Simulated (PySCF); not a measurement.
# C₅H₇N: NMR shifts, electronic excitations and K edges in gas and solvents

Aim: compute the NMR shifts, electronic excitations and K edges of C₅H₇N (`C/C=C/CC#N`), and see what a dielectric continuum does where one was used.

The runs use PySCF 2.14.0, with density-fitted response routines of our own; the level of theory stands in each step. All values are computed, except where a source is named. Atoms count from 0, in the outputs and in this text.

## (1) The starting structure

13 atoms, charge 0, multiplicity 1; geometry from: GFN2-xTB.

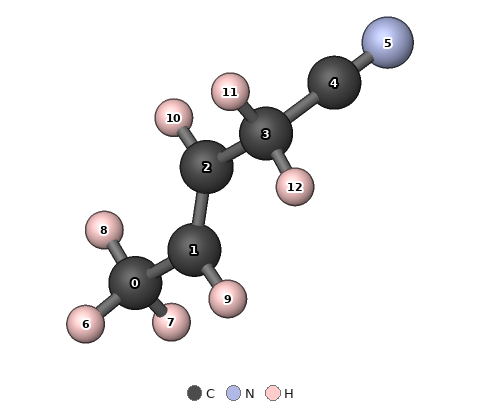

As it starts; carbon dark grey, nitrogen light blue, hydrogen pink, atoms numbered.

## (2) Optimising the geometry at PBE0-D3(BJ)/def2-SVP

Job settings and geometry (Å):

```
{"job": {"xc": "PBE0", "basis": "def2-SVP", "d3": "d3bj", "grid": 1, "kind": "geom"}, "charge": 0, "multiplicity": 1}
C     -2.204169    -0.048678    -0.046595
C     -0.779870    -0.290787    -0.413358
C      0.243476    -0.075435     0.394928
C      1.680293    -0.323382     0.026060
C      2.415943     0.917657     0.062936
N      2.978998     1.911563     0.101877
H     -2.774106    -0.974480    -0.122444
H     -2.650837     0.670599    -0.732402
H     -2.286220     0.334415     0.967401
H     -0.614631    -0.675427    -1.412520
H      0.084924     0.315581     1.391144
H      2.142999    -1.010899     0.742810
H      1.758811    -0.750240    -0.977564
```

Log:

```text
step   0  E = -248.98038641  max force = 0.032195
step   1  E = -248.98248482  max force = 0.002565
step   2  E = -248.98250093  max force = 0.001919
step   3  E = -248.98252774  max force = 0.000817
step   4  E = -248.98253483  max force = 0.000446
optimisation converged
```

Run time: 67 s. Hardware: 1 thread, shared host.

Relaxation path:

```
step  energy from step 0 (eV)  largest force component (eV/Å)
   0                   0.0000                          1.6555
   1                  -0.0571                          0.1319
   2                  -0.0575                          0.0987
   3                  -0.0583                          0.0420
   4                  -0.0585                          0.0229
```

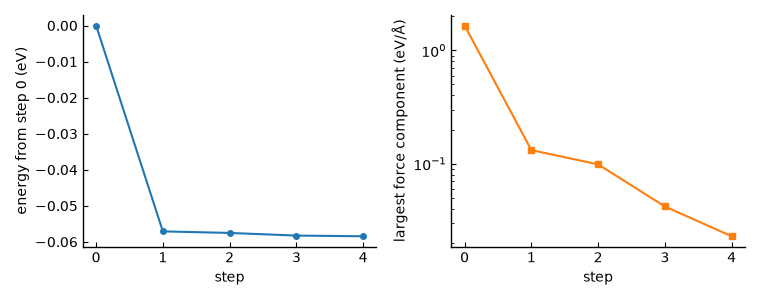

Energy and largest force along the relaxation.

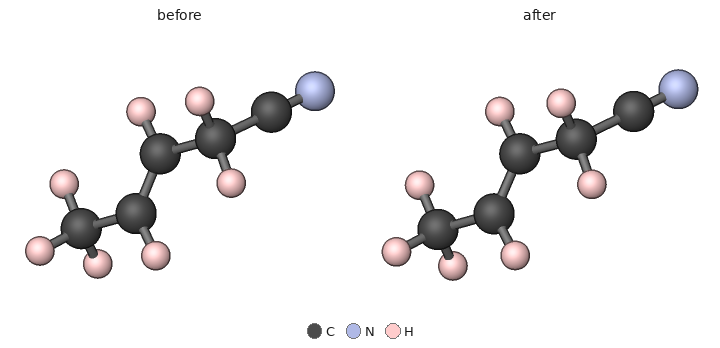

The geometry before (left) and after (right).

Distances of close pairs at the start and the end, largest changes first:

```
  bond  before (Å)  after (Å)  change (Å)
 C3–C4       1.443      1.462      +0.019
 C1–H9       1.083      1.098      +0.015
C2–H10       1.082      1.096      +0.014
 C4–N5       1.143      1.157      +0.014
 C0–H7       1.090      1.103      +0.013
 C1–C2       1.322      1.335      +0.013
 C0–H6       1.090      1.102      +0.013
 C0–H8       1.087      1.100      +0.012
```

The next job starts from the end point, and lists it.

```
                         at the end point                 value
  point group (found at 0.08 Å tolerance)                    C1
rotational constants (GHz, main isotopes)  12.652, 1.485, 1.406
                        dipole moment (D)                  4.19
```

## (3) NMR shieldings: PBE0/pcSseg-1 in methanol

Job settings and geometry (Å):

```
{"job": {"kind": "nmr", "xc": "PBE0", "basis": "pcSseg-1", "solvent": "methanol", "pop": true}, "charge": 0, "multiplicity": 1}
C     -1.973945    -0.135279     0.271779
C     -0.541891    -0.333963    -0.090816
C      0.493672    -0.076413     0.710781
C      1.930653    -0.292398     0.323447
C      2.716634     0.939777     0.364971
N      3.323033     1.924181     0.411958
H     -2.536536    -1.080245     0.194134
H     -2.459024     0.575410    -0.417737
H     -2.086364     0.249459     1.295669
H     -0.339779    -0.722090    -1.098356
H      0.319408     0.318650     1.718473
H      2.414061    -1.015167     1.004297
H      2.000338    -0.717250    -0.690631
```

With the program's defaults for keys left out, this is: GIAO PBE0/pcSseg-1 NMR shielding, non-relativistic, IEF-PCM methanol.

Log:

```text
coarse grid: 10832 points
cycle   1  E = -249.0541545319  dE =  5.758e-01  |g| = 4.399e-01  |ddm| = 3.180e+00
cycle   2  E = -248.9675388569  dE =  8.662e-02  |g| = 7.796e-01  |ddm| = 9.390e-01
cycle   3  E = -249.0986718460  dE = -1.311e-01  |g| = 1.230e-01  |ddm| = 5.706e-01
cycle   4  E = -249.1021778752  dE = -3.506e-03  |g| = 2.745e-02  |ddm| = 1.003e-01
cycle   5  E = -249.1023522404  dE = -1.744e-04  |g| = 5.794e-03  |ddm| = 2.393e-02
cycle   6  E = -249.1023603077  dE = -8.067e-06  |g| = 1.165e-03  |ddm| = 5.709e-03
final grid: 104640 points
cycle   7  E = -249.1378289242  dE = -2.578e-05  |g| = 6.146e-03  |ddm| = 2.570e-02
cycle   8  E = -249.1378287064  dE =  2.179e-07  |g| = 6.314e-03  |ddm| = 9.993e-03
cycle   9  E = -249.1378388986  dE = -1.019e-05  |g| = 6.586e-04  |ddm| = 4.934e-03
cycle  10  E = -249.1378389962  dE = -9.760e-08  |g| = 1.960e-04  |ddm| = 5.513e-04
cycle  11  E = -249.1378390047  dE = -8.512e-09  |g| = 5.804e-05  |ddm| = 1.757e-04
cycle  12  E = -249.1378390053  dE = -6.597e-10  |g| = 2.496e-05  |ddm| = 6.006e-05
converged SCF energy = -249.1378390053

GIAO shielding tensors (ppm)
atom      isotropic    diamagn.    paramagn.     s11        s22        s33       span
  0 C      163.808     247.532     -83.724    150.034    156.289    185.102     35.067
  1 C       40.497     256.999    -216.502    -74.649     48.650    147.491    222.139
  2 C       58.007     257.584    -199.577    -52.302     84.338    141.983    194.285
  3 C      161.897     247.413     -85.516    146.578    161.241    177.872     31.294
  4 C       55.678     259.659    -203.981    -63.124    -61.436    291.594    354.718
  5 N      -15.275     341.099    -356.374   -178.591   -167.305    300.070    478.661
  6 H       29.303      27.923       1.380     25.551     26.934     35.424      9.873
  7 H       29.290      28.716       0.575     25.606     27.041     35.224      9.619
  8 H       29.423      29.699      -0.276     25.829     28.816     33.624      7.795
  9 H       25.168      32.867      -7.698     23.214     23.489     28.802      5.588
 10 H       25.617      32.938      -7.320     23.273     24.731     28.848      5.575
 11 H       27.994      25.568       2.426     23.472     26.905     33.604     10.132
 12 H       28.180      28.290      -0.109     24.212     27.890     32.439      8.227
```

Wall time 34 s (1 thread, shared host).

Shifts follow as δ = σ(reference) − σ, with reference shieldings (ppm) from runs at the same level and on the same kind of geometry: ¹H TMS 31.24, ¹³C TMS 185.5, ¹⁵N NH3 268.5. The references are single molecules in the same continuum, so shifts against H2O, NH3, PH3, H3PO4 or CFCl3 are not on the usual liquid scales and can be off by tens of ppm. Atoms listed in one row are averaged.

```
     atoms                           environment  σ (ppm)  δ (ppm)
        C1                             alkene CH     40.5    145.0
        C4                        nitrile carbon     55.7    129.8
        C2                             alkene CH     58.0    127.5
        C3                       allylic sp3 CH2    161.9     23.6
        C0                 allylic methyl carbon    163.8     21.7
        H9              hydrogen on an alkene CH    25.17     6.07
       H10              hydrogen on an alkene CH    25.62     5.62
  H11, H12        hydrogen on an allylic sp3 CH2    28.09     3.15
H6, H7, H8  hydrogen on an allylic methyl carbon    29.34     1.90
        N5                      nitrile nitrogen    -15.3    283.8
```

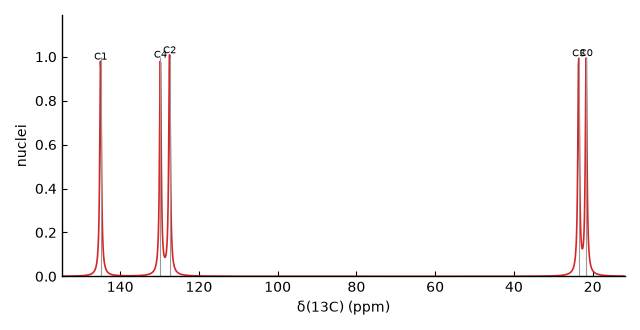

¹³C lines at the computed shifts, without couplings. Lines are broadened to a width of 0.49 ppm (Lorentzian).

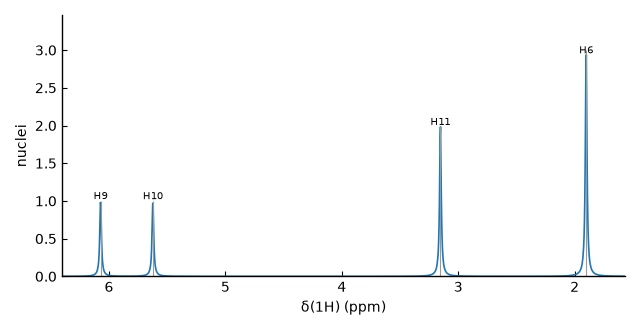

¹H lines at the computed shifts, without couplings. Lines are broadened to a width of 0.02 ppm (Lorentzian).

The run also stored atomic charges by several schemes (e):

```
atoms  Mulliken    IAO  Hirshfeld  ESP fit
   C0     -0.24  -0.42      -0.11    -0.53
   C1     -0.22  -0.12      -0.03    -0.03
   C2     -0.19  -0.17      -0.05    -0.16
   C3     -0.16  -0.30      -0.03    -0.45
   C4      0.09   0.18       0.10     0.51
   N5     -0.34  -0.33      -0.30    -0.59
```

Hirshfeld charges:

C0 -0.11; C1 -0.03; C2 -0.05; C3 -0.03; C4 0.10; N5 -0.30; H6 0.05; H7 0.05; H8 0.05; H9 0.05; H10 0.05; H11 0.08; H12 0.08

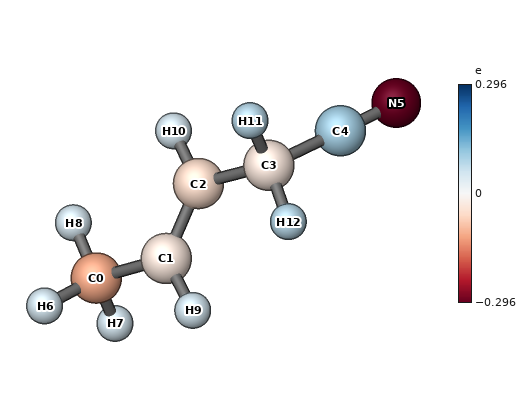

Hirshfeld charges, as colours on the atoms.

Mayer bond orders: C0–C1 1.06, C1–C2 1.88, C2–C3 1.02, C3–C4 1.00, C4–N5 3.06.

## (4) Nuclear shieldings: PBE0/pcSseg-1 in tetrahydrofuran

Same as in step 3 but for these lines:

```diff
@@ -1,2 +1,2 @@
-{"job": {"kind": "nmr", "xc": "PBE0", "basis": "pcSseg-1", "solvent": "methanol", "pop": true}, "charge": 0, "multiplicity": 1}
+{"job": {"kind": "nmr", "xc": "PBE0", "basis": "pcSseg-1", "solvent": "tetrahydrofuran", "pop": false}, "charge": 0, "multiplicity": 1}
 C     -1.973945    -0.135279     0.271779
```

Level: GIAO PBE0/pcSseg-1 NMR shielding, non-relativistic, IEF-PCM tetrahydrofuran.

Log:

```text
coarse grid: 10832 points
cycle   1  E = -249.0511551794  dE =  5.787e-01  |g| = 4.440e-01  |ddm| = 3.180e+00
cycle   2  E = -248.9572578745  dE =  9.390e-02  |g| = 8.030e-01  |ddm| = 9.596e-01
cycle   3  E = -249.0967557596  dE = -1.395e-01  |g| = 1.248e-01  |ddm| = 5.898e-01
cycle   4  E = -249.1003769328  dE = -3.621e-03  |g| = 2.848e-02  |ddm| = 1.030e-01
cycle   5  E = -249.1005639095  dE = -1.870e-04  |g| = 6.032e-03  |ddm| = 2.518e-02
cycle   6  E = -249.1005725464  dE = -8.637e-06  |g| = 1.344e-03  |ddm| = 5.844e-03
final grid: 104640 points
cycle   7  E = -249.1360473710  dE = -2.557e-05  |g| = 6.230e-03  |ddm| = 2.570e-02
cycle   8  E = -249.1360465345  dE =  8.364e-07  |g| = 6.582e-03  |ddm| = 1.026e-02
cycle   9  E = -249.1360575405  dE = -1.101e-05  |g| = 8.456e-04  |ddm| = 5.201e-03
cycle  10  E = -249.1360577098  dE = -1.694e-07  |g| = 1.865e-04  |ddm| = 6.922e-04
cycle  11  E = -249.1360577177  dE = -7.907e-09  |g| = 6.036e-05  |ddm| = 1.784e-04
cycle  12  E = -249.1360577184  dE = -6.638e-10  |g| = 3.501e-05  |ddm| = 5.609e-05
cycle  13  E = -249.1360577187  dE = -2.523e-10  |g| = 5.678e-06  |ddm| = 2.483e-05
converged SCF energy = -249.1360577187

GIAO shielding tensors (ppm)
atom      isotropic    diamagn.    paramagn.     s11        s22        s33       span
  0 C      163.714     247.424     -83.709    150.019    156.151    184.973     34.955
  1 C       40.874     256.984    -216.110    -74.162     49.641    147.144    221.306
  2 C       57.785     257.516    -199.731    -52.619     84.128    141.846    194.465
  3 C      161.781     247.299     -85.518    146.682    160.917    177.745     31.063
  4 C       56.776     259.657    -202.881    -61.609    -59.880    291.817    353.426
  5 N      -18.935     340.720    -359.654   -183.972   -172.338    299.506    483.479
  6 H       29.324      27.928       1.396     25.574     26.964     35.433      9.859
  7 H       29.293      28.703       0.590     25.610     27.047     35.223      9.613
  8 H       29.431      29.687      -0.256     25.841     28.823     33.629      7.789
  9 H       25.221      32.910      -7.689     23.252     23.559     28.852      5.600
 10 H       25.636      32.932      -7.297     23.305     24.727     28.875      5.570
 11 H       28.063      25.667       2.396     23.554     27.001     33.634     10.080
 12 H       28.267      28.384      -0.116     24.319     28.000     32.483      8.164
```

Wall time 31 s (1 thread, shared host).

This run: δ C1 144.4, C4 128.5, C2 127.5, C3 23.5, H9 6.02, H10 5.61 ppm.

## (5) TDDFT and polarisability: B3LYP/def2-SVPD

Same as in step 4 but for these lines:

```diff
@@ -1,2 +1,2 @@
-{"job": {"kind": "nmr", "xc": "PBE0", "basis": "pcSseg-1", "solvent": "tetrahydrofuran", "pop": false}, "charge": 0, "multiplicity": 1}
+{"job": {"kind": "uv", "xc": "B3LYP", "basis": "def2-SVPD", "dynamic": true, "nstates": 6, "ntriplets": 0}, "charge": 0, "multiplicity": 1}
 C     -1.973945    -0.135279     0.271779
```

With the program's defaults for keys left out, this is: TDDFT B3LYP/def2-SVPD, vertical, gas phase, core orbitals frozen in the response.

Log:

```text
coarse grid: 10832 points
cycle   1  E = -249.1820561653  dE =  5.210e-01  |g| = 4.942e-01  |ddm| = 5.642e+00
cycle   2  E = -248.9907263165  dE =  1.913e-01  |g| = 1.045e+00  |ddm| = 2.016e+00
cycle   3  E = -249.2392859156  dE = -2.486e-01  |g| = 1.751e-01  |ddm| = 1.313e+00
cycle   4  E = -249.2467165835  dE = -7.431e-03  |g| = 3.640e-02  |ddm| = 2.489e-01
cycle   5  E = -249.2470301540  dE = -3.136e-04  |g| = 9.583e-03  |ddm| = 6.788e-02
cycle   6  E = -249.2470522425  dE = -2.209e-05  |g| = 3.154e-03  |ddm| = 2.067e-02
cycle   7  E = -249.2470544293  dE = -2.187e-06  |g| = 1.147e-03  |ddm| = 5.568e-03
final grid: 104640 points
cycle   8  E = -249.2943530943  dE = -3.248e-05  |g| = 4.798e-03  |ddm| = 1.163e-01
cycle   9  E = -249.2943482146  dE =  4.880e-06  |g| = 6.433e-03  |ddm| = 1.726e-02
cycle  10  E = -249.2943591070  dE = -1.089e-05  |g| = 1.172e-03  |ddm| = 9.641e-03
cycle  11  E = -249.2943594561  dE = -3.490e-07  |g| = 1.369e-04  |ddm| = 1.636e-03
cycle  12  E = -249.2943594585  dE = -2.422e-09  |g| = 9.679e-05  |ddm| = 4.154e-04
cycle  13  E = -249.2943594602  dE = -1.665e-09  |g| = 4.975e-05  |ddm| = 1.508e-04
cycle  14  E = -249.2943594607  dE = -5.577e-10  |g| = 4.902e-06  |ddm| = 6.220e-05
converged SCF energy = -249.2943594607

Static polarisability (au): isotropic 66.609, principal 53.391 56.376 90.061

Singlet excitations
state   eV       nm        f      main configurations
  1   6.6936    185.2   0.10672   H->L+1 0.57, H->L 0.38
  2   7.0235    176.5   0.11509   H->L+2 0.37, H->L+1 0.32, H->L 0.25
  3   7.2159    171.8   0.17041   H->L+2 0.55, H->L 0.22, H->L+1 0.09
  4   7.3170    169.4   0.00167   H->L+3 0.97
  5   7.4171    167.2   0.00980   H-1->L 0.71
  6   7.4582    166.2   0.00364   H->L+4 0.60, H->L+5 0.34
```

Run time: 62 s. Hardware: 1 thread, shared host.

Frontier orbitals and where they lie:

```
orbital     eV                       atoms
 HOMO−3  -9.95            N5 78 %, C4 16 %
 HOMO−2  -9.17    N5 45 %, C4 34 %, C3 9 %
 HOMO−1  -9.11    N5 47 %, C4 35 %, C3 8 %
   HOMO  -7.55    C2 36 %, C1 33 %, C0 8 %
   LUMO  -0.49    C1 30 %, C2 28 %, C3 8 %
 LUMO+1   0.24   C3 16 %, C1 14 %, C4 13 %
 LUMO+2   0.54  N5 23 %, C4 20 %, H12 15 %
```

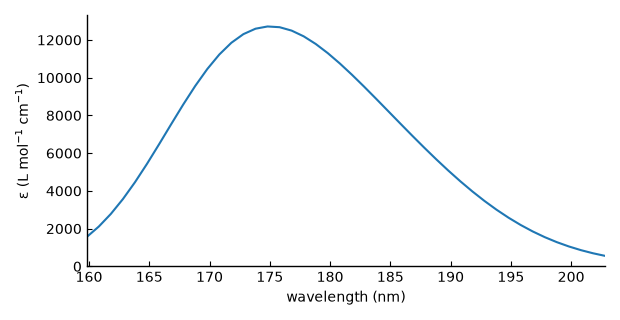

Absorption spectrum: each of the 6 states is a Gaussian band of 0.4 eV half-width at 1/e. Beyond the last state computed it falls off for lack of states.

Further results of this job:

```
           property  computed
  dipole moment (D)      4.39
polarisability (Å³)      9.87
 HOMO–LUMO gap (eV)      7.06
      −ε(HOMO) (eV)      7.55
C6 with itself (au)      1778
```

## (6) Ultraviolet spectrum: B3LYP/def2-SVPD in methanol

Same as in step 5 but for these lines:

```diff
@@ -1,2 +1,2 @@
-{"job": {"kind": "uv", "xc": "B3LYP", "basis": "def2-SVPD", "dynamic": true, "nstates": 6, "ntriplets": 0}, "charge": 0, "multiplicity": 1}
+{"job": {"kind": "uv", "xc": "B3LYP", "basis": "def2-SVPD", "solvent": "methanol", "nstates": 6, "ntriplets": 0}, "charge": 0, "multiplicity": 1}
 C     -1.973945    -0.135279     0.271779
```

Level: TDDFT B3LYP/def2-SVPD, vertical, IEF-PCM methanol (non-equilibrium linear response), core orbitals frozen in the response.

Log:

```text
coarse grid: 10832 points
cycle   1  E = -249.2033253360  dE =  5.001e-01  |g| = 4.636e-01  |ddm| = 5.647e+00
cycle   2  E = -249.0859319935  dE =  1.174e-01  |g| = 8.634e-01  |ddm| = 1.909e+00
cycle   3  E = -249.2522279893  dE = -1.663e-01  |g| = 1.562e-01  |ddm| = 1.133e+00
cycle   4  E = -249.2581069936  dE = -5.879e-03  |g| = 2.862e-02  |ddm| = 2.152e-01
cycle   5  E = -249.2583009086  dE = -1.939e-04  |g| = 6.943e-03  |ddm| = 5.144e-02
cycle   6  E = -249.2583136429  dE = -1.273e-05  |g| = 1.287e-03  |ddm| = 1.528e-02
cycle   7  E = -249.2583140096  dE = -3.667e-07  |g| = 4.592e-04  |ddm| = 3.210e-03
final grid: 104640 points
cycle   8  E = -249.3055706962  dE = -3.377e-05  |g| = 4.316e-03  |ddm| = 1.154e-01
cycle   9  E = -249.3055694970  dE =  1.199e-06  |g| = 4.837e-03  |ddm| = 1.530e-02
cycle  10  E = -249.3055757467  dE = -6.250e-06  |g| = 6.087e-04  |ddm| = 7.439e-03
cycle  11  E = -249.3055758288  dE = -8.214e-08  |g| = 2.008e-04  |ddm| = 9.313e-04
cycle  12  E = -249.3055758352  dE = -6.421e-09  |g| = 1.035e-04  |ddm| = 3.566e-04
cycle  13  E = -249.3055758376  dE = -2.333e-09  |g| = 3.486e-05  |ddm| = 1.466e-04
cycle  14  E = -249.3055758379  dE = -2.888e-10  |g| = 3.142e-06  |ddm| = 4.923e-05
converged SCF energy = -249.3055758379

Static polarisability (au): isotropic 87.786, principal 72.928 75.607 114.824

Singlet excitations
state   eV       nm        f      main configurations
  1   6.4464    192.3   0.17494   H->L 0.69, H->L+2 0.21
  2   6.7260    184.3   0.01127   H->L+1 0.93
  3   7.0353    176.2   0.08760   H->L+2 0.53, H->L+3 0.32, H->L 0.08
  4   7.2863    170.2   0.14695   H->L+3 0.55, H->L+4 0.24, H->L+2 0.09
  5   7.4054    167.4   0.14064   H->L+4 0.65, H->L+5 0.12, H->L+2 0.09
  6   7.5611    164.0   0.05592   H->L+5 0.83
```

Run time: 50 s. Hardware: 1 thread, shared host.

Key values: HOMO -7.20 eV, LUMO -0.23 eV; lowest singlet 6.45 eV.

## (7) Ultraviolet spectrum: B3LYP/def2-SVPD in tetrahydrofuran

Same as in step 6 but for these lines:

```diff
@@ -1,2 +1,2 @@
-{"job": {"kind": "uv", "xc": "B3LYP", "basis": "def2-SVPD", "solvent": "methanol", "nstates": 6, "ntriplets": 0}, "charge": 0, "multiplicity": 1}
+{"job": {"kind": "uv", "xc": "B3LYP", "basis": "def2-SVPD", "solvent": "tetrahydrofuran", "nstates": 6, "ntriplets": 0}, "charge": 0, "multiplicity": 1}
 C     -1.973945    -0.135279     0.271779
```

Method: TDDFT B3LYP/def2-SVPD, vertical, IEF-PCM tetrahydrofuran (non-equilibrium linear response), core orbitals frozen in the response.

Log:

```text
coarse grid: 10832 points
cycle   1  E = -249.2003018641  dE =  5.031e-01  |g| = 4.675e-01  |ddm| = 5.646e+00
cycle   2  E = -249.0741358066  dE =  1.262e-01  |g| = 8.876e-01  |ddm| = 1.914e+00
cycle   3  E = -249.2502006931  dE = -1.761e-01  |g| = 1.585e-01  |ddm| = 1.154e+00
cycle   4  E = -249.2562709565  dE = -6.070e-03  |g| = 2.978e-02  |ddm| = 2.190e-01
cycle   5  E = -249.2564802162  dE = -2.093e-04  |g| = 7.218e-03  |ddm| = 5.318e-02
cycle   6  E = -249.2564938618  dE = -1.365e-05  |g| = 1.443e-03  |ddm| = 1.575e-02
cycle   7  E = -249.2564942854  dE = -4.236e-07  |g| = 6.233e-04  |ddm| = 3.378e-03
final grid: 104640 points
cycle   8  E = -249.3037579673  dE = -3.357e-05  |g| = 4.401e-03  |ddm| = 1.156e-01
cycle   9  E = -249.3037562525  dE =  1.715e-06  |g| = 5.106e-03  |ddm| = 1.549e-02
cycle  10  E = -249.3037631634  dE = -6.911e-06  |g| = 7.657e-04  |ddm| = 7.720e-03
cycle  11  E = -249.3037633004  dE = -1.371e-07  |g| = 1.824e-04  |ddm| = 1.084e-03
cycle  12  E = -249.3037633045  dE = -4.108e-09  |g| = 1.184e-04  |ddm| = 3.686e-04
cycle  13  E = -249.3037633076  dE = -3.078e-09  |g| = 3.584e-05  |ddm| = 1.580e-04
cycle  14  E = -249.3037633079  dE = -3.043e-10  |g| = 3.256e-06  |ddm| = 5.285e-05
converged SCF energy = -249.3037633079

Static polarisability (au): isotropic 83.701, principal 68.743 71.700 110.659

Singlet excitations
state   eV       nm        f      main configurations
  1   6.4802    191.3   0.19119   H->L 0.67, H->L+2 0.18, H->L+1 0.11
  2   6.7765    183.0   0.01980   H->L+1 0.86, H->L+2 0.08
  3   7.0501    175.9   0.12317   H->L+2 0.59, H->L+3 0.20, H->L 0.11
  4   7.2895    170.1   0.10722   H->L+3 0.66, H->L+4 0.20
  5   7.3968    167.6   0.12451   H->L+4 0.65, H->L+5 0.16
  6   7.5474    164.3   0.06574   H->L+5 0.78
```

Wall time 49 s (1 thread, shared host).

In short: HOMO -7.24 eV, LUMO -0.25 eV; lowest singlet 6.48 eV.

(Part 1 of 2 ends here.)
